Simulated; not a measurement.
## Run report: InNH₃ (charge −1), geometry relaxation

- system: InNH₃, charge −1
- method: wB97X-V/def2-SVP, RKS, core potentials def2-SVP

The geometry comes from this level: PBE0-D4/def2-TZVP.

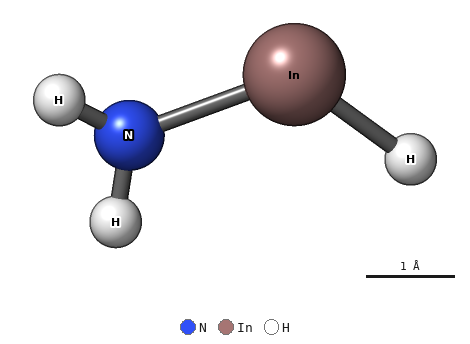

Fig. 1: The input geometry (ball-and-stick view, seen at a tilt). Sticks mark near contacts. Bond lengths as drawn: H–In 1.76 Å, H–N 1.01 Å and In–N 2.04 Å.

## Results in brief

| quantity | value |
| --- | --- |
| outcome | converged |
| total energy | −246.597843 hartree |
| basis functions | 55 |
| largest force | 0.008 eV/Å |
| SCF solution under orbital rotations | stable |
| hardware | 1 thread of Arm Neoverse V1, 24 GiB of memory available, shared host |
| wall time | 86 s |
| peak memory | 0.15 GiB |

## The input
```yaml
crystal:
  periodic: [false, false, false]
  atoms:
    - {symbol: N, position_ang: [-0.299400, -0.736500, 0.264700]}
    - {symbol: In, position_ang: [0.846600, 0.946400, 0.296000]}
    - {symbol: H, position_ang: [-0.846800, -0.960800, -0.554700]}
    - {symbol: H, position_ang: [0.017600, -1.585600, 0.707600]}
    - {symbol: H, position_ang: [0.331900, 2.262600, -0.755100]}
basis:
  gaussian:
    orbitals: def2-SVP
total_charge: -1
hamiltonian:
  xc: {name: wB97X-V}
relax: {}
```

Launched with:
```bash
dft run job.yaml --threads 1 --pin off --max-ram 3480MiB --events-out events.jsonl --progress --plain --runs-dir runs
```

## What the program printed
```
The last accepted step is kept in runs//last_step.txt (removed where the run ends without a failure and the disk answers)
Functional definition: wB97X-V
  name "wB97X-V"
  parameter omega = 0.3/bohr
  parameter cx = 0.167
  parameter cx1 = 0.603
  parameter cx2 = 1.194
  parameter css0 = 0.556
  parameter css1 = -0.257
  parameter cos0 = 1.219
  parameter cos1 = -1.850
  parameter b = 6.0
  parameter c = 0.01
  exchange = spin_sum(e_x_unif_sr(omega)*poly(b97_u_x, 1 - cx, cx1, cx2)) + cx*exact_x_sr(omega) + exact_x_lr(omega)
  correlation = spin_sum(e_c_pw_same_spin*poly(b97_u_same, css0, css1))
      + integral(e_c_pw_opposite_spin*poly(b97_u_opposite, cos0, cos1)) + vv10(b, c)
694 factors; integrals over basis functions are off by at most 3.2e-4 eV
193 factors; integrals over basis functions are off by at most 2.5e-6 eV
mean field evaluation 1: about -6709.0659 eV, gradient 1.3e1 eV
mean field evaluation 2: about -6709.7277 eV, gradient 4.1e0 eV
mean field evaluation 4: about -6709.7824 eV, gradient 9.2e-1 eV
mean field evaluation 8: about -6709.7848 eV, gradient 2.1e-2 eV
mean field evaluation 16: about -6709.7848 eV, gradient 2.0e-5 eV
mean field -6709.78480418 eV, -246.5800434980 hartree, gradient 2.0e-5 eV, S^2 0.000000; 0 other end points of the search recorded, 0 dependent functions left out
the calculation of the forces begins
reference -6709.78480237 eV, -246.5800434317 hartree; 16, 16 occupied and 39, 39 virtual orbitals, 694 factors
relax step   1: F+E_penalty+E_count = -6709.78480418 eV  Δ(F+E_penalty+E_count) = +0.000e0 eV  max|allowed force component| = 2.246e0 eV/Å  Δτ_max = 0.0000 Å  (26 SCF iters, accepted)
these checks for a lower state are left out or cut short: starts, cluster_reference, orbital_swaps, neighbouring_geometries, increment
694 factors; integrals over basis functions are off by at most 3.5e-4 eV
193 factors; integrals over basis functions are off by at most 2.4e-6 eV
mean field -6710.20438946 eV, -246.5954629726 hartree, gradient 1.2e-5 eV, S^2 0.000000; 0 other end points of the search recorded, 0 dependent functions left out
[... from here on the field's lines of each further geometry are left out, up to the last ...]
relax step   2: F+E_penalty+E_count = -6710.20438946 eV  Δ(F+E_penalty+E_count) = -4.196e-1 eV  max|allowed force component| = 3.402e-1 eV/Å  Δτ_max = 0.1945 Å  (31 SCF iters, accepted)
relax step   3: F+E_penalty+E_count = -6710.25595826 eV  Δ(F+E_penalty+E_count) = -5.157e-2 eV  max|allowed force component| = 1.718e-1 eV/Å  Δτ_max = 0.1947 Å  (27 SCF iters, accepted)
relax step   4: F+E_penalty+E_count = -6710.26382615 eV  Δ(F+E_penalty+E_count) = -7.868e-3 eV  max|allowed force component| = 8.839e-2 eV/Å  Δτ_max = 0.0261 Å  (27 SCF iters, accepted)
relax step   5: F+E_penalty+E_count = -6710.25537909 eV  Δ(F+E_penalty+E_count) = +8.447e-3 eV  max|allowed force component| = 1.158e-1 eV/Å  Δτ_max = 0.0890 Å  (30 SCF iters, rejected (line search))
relax step   6: F+E_penalty+E_count = -6710.26744783 eV  Δ(F+E_penalty+E_count) = -3.622e-3 eV  max|allowed force component| = 8.935e-2 eV/Å  Δτ_max = 0.0406 Å  (27 SCF iters, accepted)
relax step   7: F+E_penalty+E_count = -6710.26688440 eV  Δ(F+E_penalty+E_count) = +5.634e-4 eV  max|allowed force component| = 2.529e-1 eV/Å  Δτ_max = 0.0538 Å  (27 SCF iters, rejected (line search))
relax step   8: F+E_penalty+E_count = -6710.26833040 eV  Δ(F+E_penalty+E_count) = -8.826e-4 eV  max|allowed force component| = 3.305e-2 eV/Å  Δτ_max = 0.0263 Å  (26 SCF iters, accepted)
relax step   9: F+E_penalty+E_count = -6710.26900818 eV  Δ(F+E_penalty+E_count) = -6.778e-4 eV  max|allowed force component| = 1.292e-2 eV/Å  Δτ_max = 0.0500 Å  (27 SCF iters, accepted)
relax step  10: F+E_penalty+E_count = -6710.26816616 eV  Δ(F+E_penalty+E_count) = +8.420e-4 eV  max|allowed force component| = 1.424e-1 eV/Å  Δτ_max = 0.0083 Å  (27 SCF iters, rejected (line search))
relax step  11: F+E_penalty+E_count = -6710.26904179 eV  Δ(F+E_penalty+E_count) = -3.361e-5 eV  max|allowed force component| = 1.036e-2 eV/Å  Δτ_max = 0.0041 Å  (23 SCF iters, accepted)
relax step  12: F+E_penalty+E_count = -6710.26906806 eV  Δ(F+E_penalty+E_count) = -2.627e-5 eV  max|allowed force component| = 7.207e-2 eV/Å  Δτ_max = 0.0337 Å  (26 SCF iters, accepted)
relax step  13: F+E_penalty+E_count = -6710.26908896 eV  Δ(F+E_penalty+E_count) = -2.090e-5 eV  max|allowed force component| = 5.787e-3 eV/Å  Δτ_max = 0.0373 Å  (26 SCF iters, accepted)
relax step  14: F+E_penalty+E_count = -6710.26914159 eV  Δ(F+E_penalty+E_count) = -5.264e-5 eV  max|allowed force component| = 5.678e-3 eV/Å  Δτ_max = 0.0155 Å  (27 SCF iters, accepted)
relax step  15: F+E_penalty+E_count = -6710.26915421 eV  Δ(F+E_penalty+E_count) = -1.262e-5 eV  max|allowed force component| = 2.406e-2 eV/Å  Δτ_max = 0.0165 Å  (25 SCF iters, accepted)
the calculation of the forces begins
reference -6710.26916267 eV, -246.5978433443 hartree; 16, 16 occupied and 39, 39 virtual orbitals, 694 factors
relax step  16: F+E_penalty+E_count = -6710.26916446 eV  Δ(F+E_penalty+E_count) = -1.024e-5 eV  max|allowed force component| = 5.937e-3 eV/Å  Δτ_max = 0.0042 Å  (23 SCF iters, accepted)
```

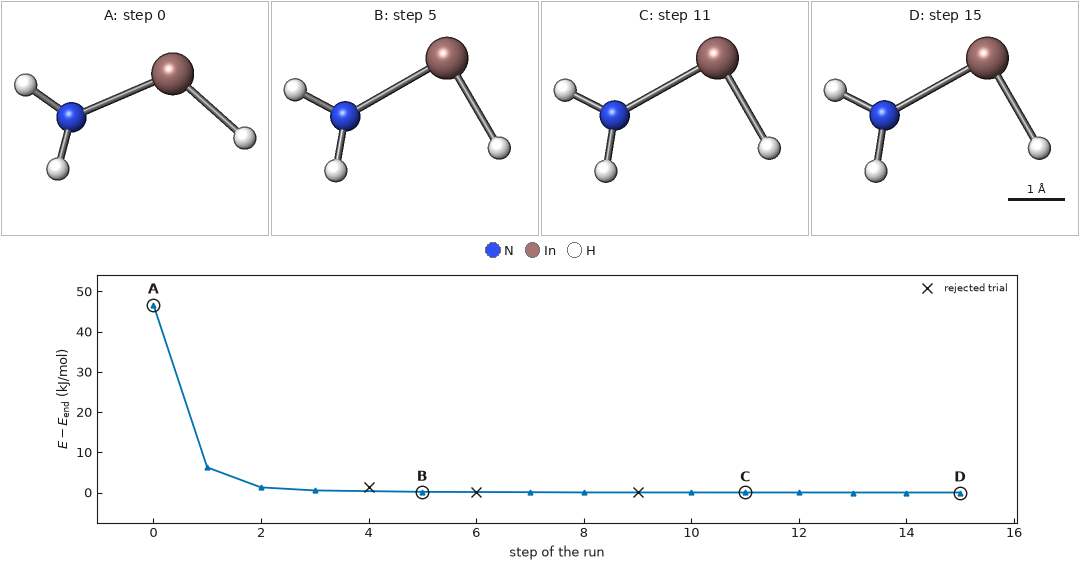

Fig. 2: Frames of the relaxation (ball-and-stick view, seen at a tilt) above the curves, on which the letters mark them (the first geometry is step 0 here and step 1 in the log).

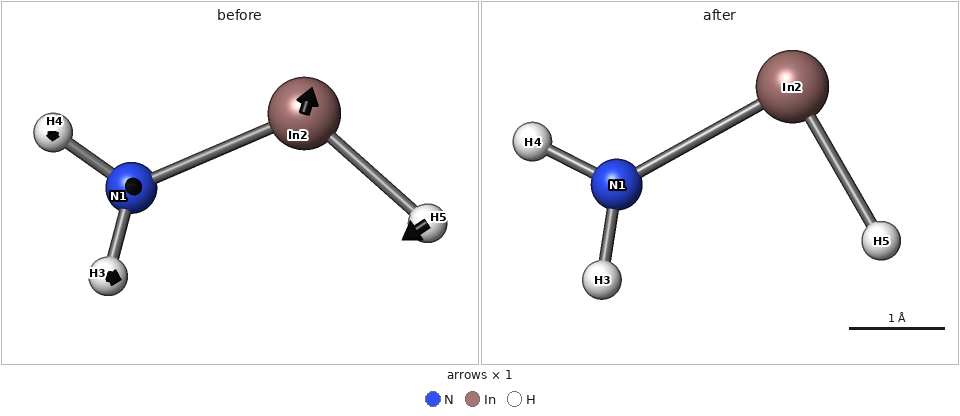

Fig. 3: Before (left) and after (right) the relaxation, at one scale (ball-and-stick view, seen at a tilt). The black arrows give the displacements, at true length. The energy falls by 46.7 kJ/mol in 15 geometry steps. The largest force component goes from 2.2 to 0.0059 eV/Å. The line search rejected the trial steps at points 4, 6, 9 (counted from 0) and went back. The largest move after the best rigid fit is that of H5, 0.33 Å. Largest moves by element: H 0.33 Å, In 0.30 Å, N 0.18 Å. Among the contacts that change: In2–H5 1.761 → 1.905 Å, N1–In2 2.036 → 2.130 Å, N1–H3 1.011 → 1.019 Å. Among the angles that change: N1–In2–H5 116.4° → 91.9°, In2–N1–H3 120.0° → 127.0°, In2–N1–H4 120.8° → 124.3°. (Atoms are counted from 1 in the order of the input.)

```
694 factors; integrals over basis functions are off by at most 3.4e-4 eV
193 factors; integrals over basis functions are off by at most 2.1e-6 eV
mean field -6710.26916446 eV, -246.5978434100 hartree, gradient 2.6e-5 eV, S^2 0.000000; 1 other end points of the search recorded, 0 dependent functions left out
the calculation of the forces begins
reference -6710.26916267 eV, -246.5978433443 hartree; 16, 16 occupied and 39, 39 virtual orbitals, 694 factors
Total energy: -6710.26916267 eV, -246.5978433443 hartree
Atom 0 at    -0.158904    -0.707048     0.153654 Å, force    -0.004595    -0.005937    -0.001589 eV/Å
Atom 1 at     1.032423     1.018776     0.526145 Å, force    -0.000555    -0.000455    -0.000282 eV/Å
Atom 2 at    -0.896334    -0.803842    -0.542721 Å, force     0.003867     0.002356     0.002797 eV/Å
Atom 3 at    -0.075264    -1.584550     0.665274 Å, force     0.001130     0.003898    -0.000924 eV/Å
Atom 4 at     0.147979     2.002764    -0.843852 Å, force     0.000153     0.000137    -0.000002 eV/Å
Dipole moment:    -0.113200    -0.317615     0.040795 e Å
```

## Trajectory as extended XYZ (Å, eV, eV/Å), 16 frames, from step=1 to step=16
```
5
Properties=species:S:1:pos:R:3:forces:R:3 step=1 energy=-6709.78480
N    -0.2994   -0.7365    0.2647   -1.1240  -0.2071  -0.5997
In    0.8466    0.9464    0.2960    2.2460   0.5594   1.6627
H    -0.8468   -0.9608   -0.5547   -0.4635  -0.4164  -0.2308
H     0.0176   -1.5856    0.7076    0.2386  -0.2580   0.1138
H     0.3319    2.2626   -0.7551   -0.8971   0.3221  -0.9461
5
Properties=species:S:1:pos:R:3:forces:R:3 step=2 energy=-6710.20439
N    -0.3086   -0.7169    0.2319   -0.0710   0.3105  -0.1339
In    0.9910    0.9608    0.4255    0.3402   0.2019   0.2706
H    -0.8790   -0.9626   -0.5741   -0.1215  -0.0945  -0.0468
H     0.0047   -1.5687    0.6901    0.0121  -0.1517  -0.0323
H     0.2417    2.2136   -0.8148   -0.1597  -0.2662  -0.0575
5
Properties=species:S:1:pos:R:3:forces:R:3 step=3 energy=-6710.25596
N    -0.2921   -0.6662    0.2253    0.1718  -0.0262   0.1209
In    1.0500    0.9797    0.5079   -0.1584   0.0675  -0.1423
H    -0.8789   -0.8720   -0.5837    0.0314   0.0479   0.0238
H     0.0038   -1.5501    0.6425   -0.1169  -0.0566  -0.0660
H     0.1671    2.0347   -0.8335    0.0721  -0.0325   0.0637
5
Properties=species:S:1:pos:R:3:forces:R:3 step=4 energy=-6710.26383
N    -0.2749   -0.6705    0.2312    0.0884  -0.0715   0.0516
In    1.0442    0.9900    0.5029   -0.0469   0.0379  -0.0325
H    -0.8692   -0.8487   -0.5788    0.0108   0.0311   0.0254
H    -0.0131   -1.5698    0.6392   -0.0696   0.0168  -0.0516
H     0.1628    2.0250   -0.8361    0.0173  -0.0143   0.0072
5
Properties=species:S:1:pos:R:3:forces:R:3 step=5 energy=-6710.25538 accepted=F
N    -0.2586   -0.6750    0.2522    0.0382   0.0843   0.0210
In    1.0004    1.0241    0.5586    0.0297  -0.0154  -0.0712
H    -0.9030   -0.7855   -0.5276    0.0054  -0.0075  -0.1158
H     0.0213   -1.6021    0.5638   -0.0335  -0.1059   0.1157
H     0.1899    1.9646   -0.8885   -0.0399   0.0445   0.0503
5
Properties=species:S:1:pos:R:3:forces:R:3 step=6 energy=-6710.26745
N    -0.2467   -0.6759    0.2344    0.0047  -0.0894  -0.0281
In    1.0380    1.0082    0.5141    0.0027  -0.0108   0.0095
H    -0.8666   -0.8106   -0.5652    0.0249   0.0178   0.0380
H    -0.0306   -1.5950    0.6251   -0.0219   0.0792  -0.0143
H     0.1559    1.9994   -0.8500   -0.0104   0.0032  -0.0051
5
Properties=species:S:1:pos:R:3:forces:R:3 step=7 energy=-6710.26688 accepted=F
N    -0.2100   -0.6928    0.1989    0.1301   0.2529   0.0530
In    1.0341    1.0091    0.5200   -0.0010  -0.0083   0.0042
H    -0.8787   -0.7954   -0.5596   -0.0623  -0.1172  -0.0343
H    -0.0451   -1.5900    0.6472   -0.0620  -0.1286  -0.0219
H     0.1497    1.9953   -0.8480   -0.0049   0.0011  -0.0011
5
Properties=species:S:1:pos:R:3:forces:R:3 step=8 energy=-6710.26833
N    -0.2269   -0.6817    0.2182    0.0226  -0.0112  -0.0014
In    1.0397    1.0105    0.5161   -0.0067  -0.0122   0.0043
H    -0.8701   -0.8053   -0.5632    0.0047  -0.0116   0.0187
H    -0.0431   -1.5946    0.6355   -0.0184   0.0331  -0.0195
H     0.1503    1.9972   -0.8481   -0.0023   0.0019  -0.0021
5
Properties=species:S:1:pos:R:3:forces:R:3 step=9 energy=-6710.26901
N    -0.1903   -0.6925    0.1858   -0.0056  -0.0116  -0.0067
In    1.0367    1.0153    0.5217    0.0063   0.0110   0.0019
H    -0.8830   -0.8053   -0.5524   -0.0097   0.0056  -0.0097
H    -0.0617   -1.5907    0.6496    0.0075  -0.0052   0.0129
H     0.1482    1.9993   -0.8462    0.0015   0.0002   0.0016
5
Properties=species:S:1:pos:R:3:forces:R:3 step=10 energy=-6710.26817 accepted=F
N    -0.1893   -0.6975    0.1797    0.0937   0.1424   0.0247
In    1.0408    1.0218    0.5249   -0.0962  -0.1057  -0.0430
H    -0.8893   -0.8086   -0.5521    0.0025  -0.0087   0.0037
H    -0.0619   -1.5907    0.6525   -0.0108  -0.0304   0.0033
H     0.1496    2.0011   -0.8464    0.0108   0.0024   0.0112
5
Properties=species:S:1:pos:R:3:forces:R:3 step=11 energy=-6710.26904
N    -0.1876   -0.6938    0.1830   -0.0046  -0.0097  -0.0059
In    1.0363    1.0157    0.5221    0.0053   0.0089   0.0016
H    -0.8845   -0.8054   -0.5515   -0.0077   0.0042  -0.0077
H    -0.0627   -1.5904    0.6510    0.0059  -0.0032   0.0104
H     0.1484    1.9999   -0.8461    0.0011  -0.0002   0.0016
5
Properties=species:S:1:pos:R:3:forces:R:3 step=12 energy=-6710.26907
N    -0.1650   -0.7029    0.1597   -0.0421  -0.0721  -0.0108
In    1.0337    1.0185    0.5258    0.0005   0.0053  -0.0026
H    -0.8953   -0.8049   -0.5452    0.0432   0.0118   0.0385
H    -0.0719   -1.5862    0.6624   -0.0031   0.0523  -0.0261
H     0.1483    2.0016   -0.8443    0.0015   0.0026   0.0010
5
Properties=species:S:1:pos:R:3:forces:R:3 step=13 energy=-6710.26909
N    -0.1407   -0.7170    0.1351   -0.0025   0.0058  -0.0014
In    1.0268    1.0205    0.5304    0.0047  -0.0017  -0.0007
H    -0.9043   -0.8000   -0.5341    0.0028  -0.0022  -0.0037
H    -0.0812   -1.5813    0.6718   -0.0013  -0.0001   0.0034
H     0.1493    2.0039   -0.8447   -0.0037  -0.0018   0.0023
5
Properties=species:S:1:pos:R:3:forces:R:3 step=14 energy=-6710.26914
N    -0.1507   -0.7114    0.1455   -0.0029   0.0053  -0.0040
In    1.0323    1.0188    0.5260   -0.0028  -0.0018   0.0017
H    -0.8976   -0.8035   -0.5412   -0.0007   0.0036   0.0012
H    -0.0806   -1.5819    0.6704    0.0050  -0.0057   0.0029
H     0.1465    2.0041   -0.8421    0.0013  -0.0014  -0.0018
5
Properties=species:S:1:pos:R:3:forces:R:3 step=15 energy=-6710.26915
N    -0.1616   -0.7055    0.1564   -0.0145  -0.0241  -0.0037
In    1.0329    1.0187    0.5259   -0.0003   0.0003  -0.0006
H    -0.8957   -0.8044   -0.5436    0.0140   0.0053   0.0116
H    -0.0739   -1.5854    0.6639    0.0006   0.0179  -0.0075
H     0.1482    2.0026   -0.8441    0.0003   0.0006   0.0002
5
Properties=species:S:1:pos:R:3:forces:R:3 step=16 energy=-6710.26916
N    -0.1589   -0.7070    0.1537   -0.0046  -0.0059  -0.0016
In    1.0324    1.0188    0.5261   -0.0006  -0.0005  -0.0003
H    -0.8963   -0.8038   -0.5427    0.0039   0.0024   0.0028
H    -0.0753   -1.5845    0.6653    0.0011   0.0039  -0.0009
H     0.1480    2.0028   -0.8439    0.0002   0.0001   0.0000
```
